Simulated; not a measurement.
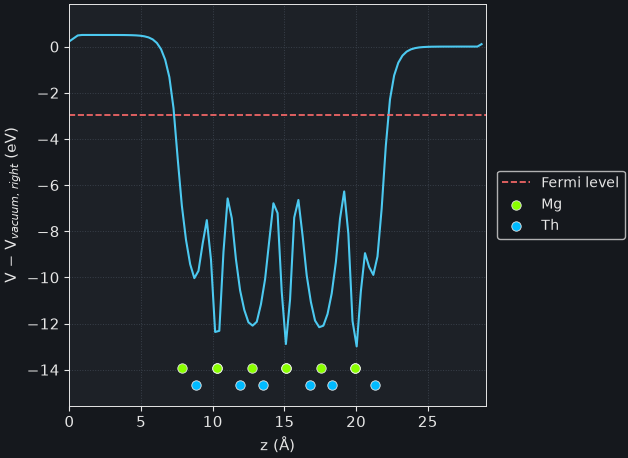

Plane-averaged electrostatic potential energy of an electron across the slab; circles at the bottom mark the heights of the atoms. System: a (111) slab cut from ThMg2 (Fd-3m), ended by Th above and Mg below, 18 atoms in the cell. DFT PBEsol, scalar-relativistic, plane waves, PAW, no spin polarisation, 6×6×1 k mesh, 420 eV cutoff, Gaussian smearing of 0.1 eV.

The work function is 2.96 eV at the right face and 3.47 eV at the left. The vacuum level is 0.50 eV higher at the left than at the right, so the slab carries a dipole along its normal; the ramp in the vacuum, at or near the edge of the plot, is the dipole correction that keeps each side flat. The outermost atoms are 13.5 Å apart, which leaves 15.6 Å of vacuum in a cell 29.0 Å high.

Spin-orbit coupling is left out, which matters for Th.

The PBEsol single point behind this (18 atoms in its input) needed 11 min of wall time on 4 threads of Arm Neoverse N1, with a peak memory of 5.2 GiB. The host was shared, so the time is rough. The program was a development build.
